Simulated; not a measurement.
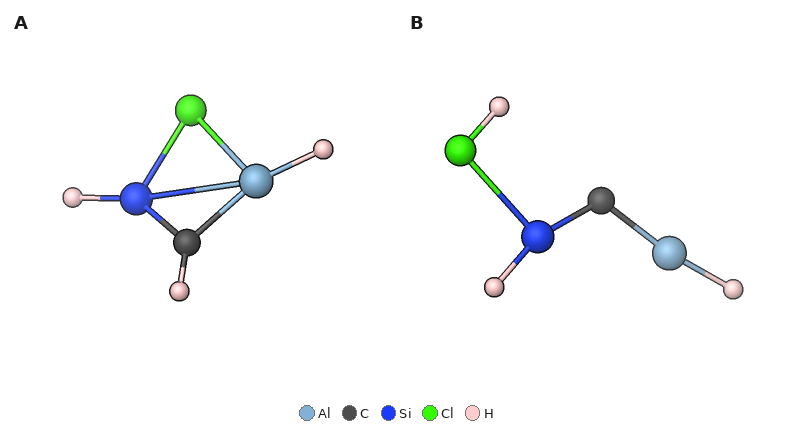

2 stationary structures of one formula. State: charge +1, singlet. Geometries: PBE0-D4/def2-TZVP. Electronic energies: PBE0-D4/def2-TZVP, without zero-point energy. No frequency run is at hand to confirm each as a minimum. Each is one conformer, not always the lowest.

**Which is lowest in energy, and by how much?**

A is lowest (Cs); B lies 3.484 eV above it (Cs).

Time and hardware: of two timed runs behind this (PBE0-D4/def2-TZVP), the shorter took 31 s of wall time and the longer 36 s, on 2 threads of Arm Neoverse V1. Shared hosts; development build.
